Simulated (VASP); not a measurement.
# States at the surface and inside: W(100)

A slab of 7 layers with W(100) faces, not relaxed. A PBE calculation by VASP (a plane-wave cutoff of 300 eV and 13 × 13 × 1 k-points). The map gives each layer's density of states an atom. Energies come in steps of 0.2 eV.

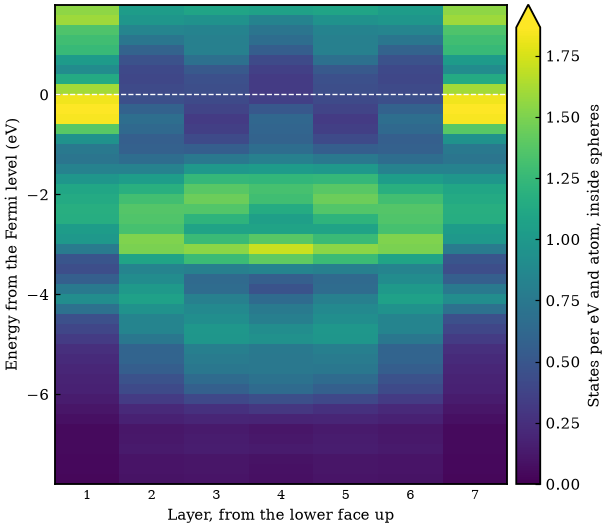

On average between −2 and 0 eV the outermost layers have 1.2 states per eV and atom, the middle layer 0.77. Between 0 and 1 eV the outermost layers have 1.2 states per eV and atom on average, the middle layer 0.39. The clean W(100) surface reconstructs in reality, which this small cell leaves out. Spin–orbit coupling is left out.

Cost of the run (VASP, SCF and DOS, PBE, W, 7 atoms, k-mesh 13×13×1, cutoff 300 eV): 56 s of wall time on 2 MPI ranks of AMD EPYC 9R45 (Zen 5), shared host.
